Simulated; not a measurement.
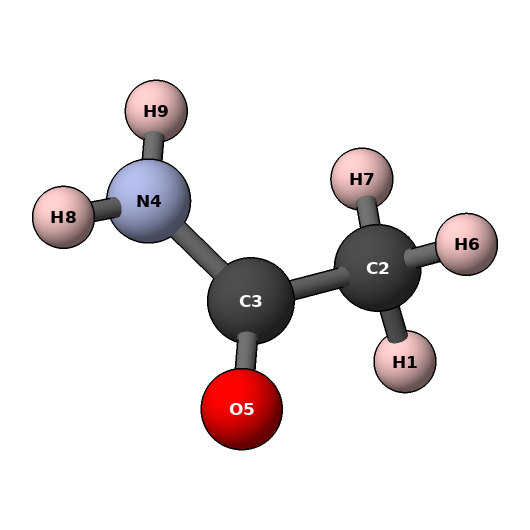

The questions are on Mulliken charges. Computed geometry: PBE0-D4/def2-TZVP optimisation. Properties computed with RKS PBE0-D4/def2-TZVP.

List the Mulliken charges.

| atom | value (e) |
| --- | --- |
| H1 | 0.15 |
| C2 | −0.37 |
| C3 | 0.28 |
| N4 | −0.44 |
| O5 | −0.36 |
| H6 | 0.14 |
| H7 | 0.11 |
| H8 | 0.25 |
| H9 | 0.24 |

Mulliken values depend strongly on the basis set and can even reverse the polarity of a bond.

Timing: the PBE0-D4/def2-TZVP vibrational analysis behind this (9 atoms in its input) took 50 s on 4 threads (processor not recorded). The program was a development build.
